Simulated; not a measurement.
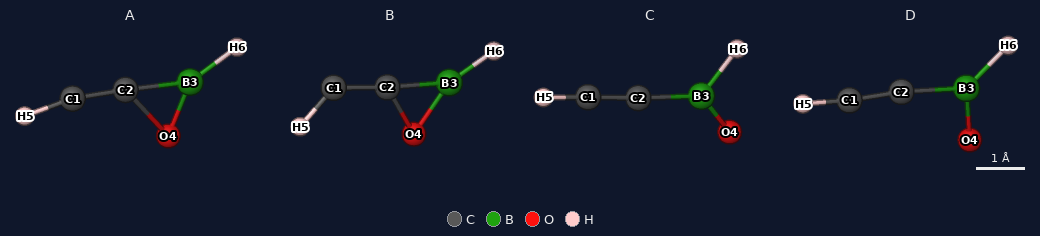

4 geometries from one relaxation of C$_{2}$H$_{2}$BO (multiplicity 2), in shuffled order. A ball-and-stick model, seen at a tilt.



Level of theory: UKS PBE-D4/def2-SVP. (force threshold 0.03 eV/Å; at most 250 steps)

Question: Order the frames from highest to lowest energy.

Answer: B, A, D, C. They are steps 0, 5, 8, 14, at +33.1 kcal/mol, +18.3 kcal/mol, +4.06 kcal/mol relative to the last. The atom that moves furthest after the best rigid fit is O4 (1.36 Å). By element the largest moves are O 1.36 Å, H 0.92 Å, B 0.33 Å, C 0.30 Å. Among the contacts that change: C2–O4 1.465 → 2.604 Å, B3–H6 1.150 → 1.268 Å, C1–C2 1.309 → 1.228 Å, B3–O4 1.335 → 1.293 Å. Bond angles that change, for instance: C2–B3–O4 62.3° → 135.2°, C2–C1–H5 121.8° → 178.6°, O4–B3–H6 156.8° → 107.7°. After 14 geometry steps the energy has fallen by 33.1 kcal/mol. The largest force component goes from 1.6 to 0.023 eV/Å.

The run behind this (6 atoms in its input) needed 21 s (wall time) on 2 threads of Arm Neoverse V1. Command: `dft run in.yaml --threads 2 --pin off --events-out ev --progress --plain --max-ram 4352MiB`. The host was shared with other jobs. The program was a development build.
